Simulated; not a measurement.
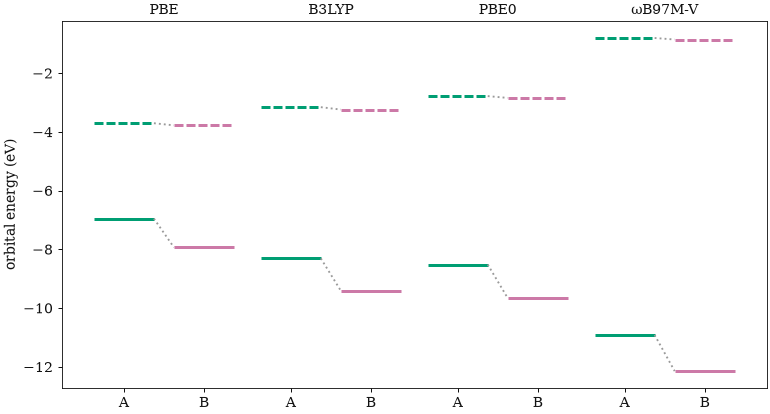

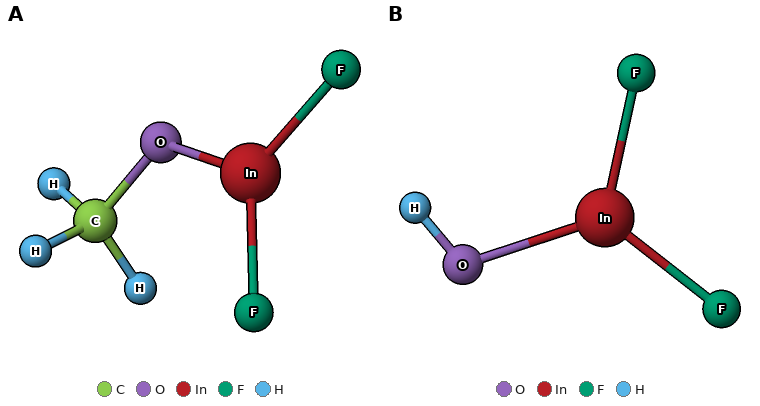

One change: A, CH₃F₂InO (SMILES C[O][In]([F])[F]), becomes B, InHOF₂ (SMILES [OH][In]([F])[F]). CH₃ on O is replaced by H. HOMO (solid) and LUMO (dashed) computed in def2-TZVPP at PBE0-D4/def2-TZVP geometries, both minima by their frequencies, gas phase.

Q: What does the change do to HOMO and LUMO?

A: PBE: the HOMO falls by 0.98 eV, the LUMO falls by 0.07 eV, and the separation goes from 3.25 to 4.16 eV. B3LYP: the HOMO falls by 1.10 eV, the LUMO falls by 0.08 eV, and the separation goes from 5.15 to 6.17 eV. PBE0: the HOMO falls by 1.15 eV, the LUMO falls by 0.06 eV, and the separation goes from 5.74 to 6.82 eV. ωB97M-V: the HOMO falls by 1.23 eV, the LUMO falls by 0.05 eV, and the separation goes from 10.11 to 11.29 eV.

Q: Do the functionals agree on the effect?

A: They agree on the direction for both levels; the HOMO shift lies between −1.23 and −0.98 eV and the LUMO shift between −0.08 and −0.05 eV, while the separations themselves differ by up to 7.1 eV between functionals.

Note: core potentials past krypton; spin-orbit coupling is left out, and with In it can shift these values; one conformer of each flexible molecule.
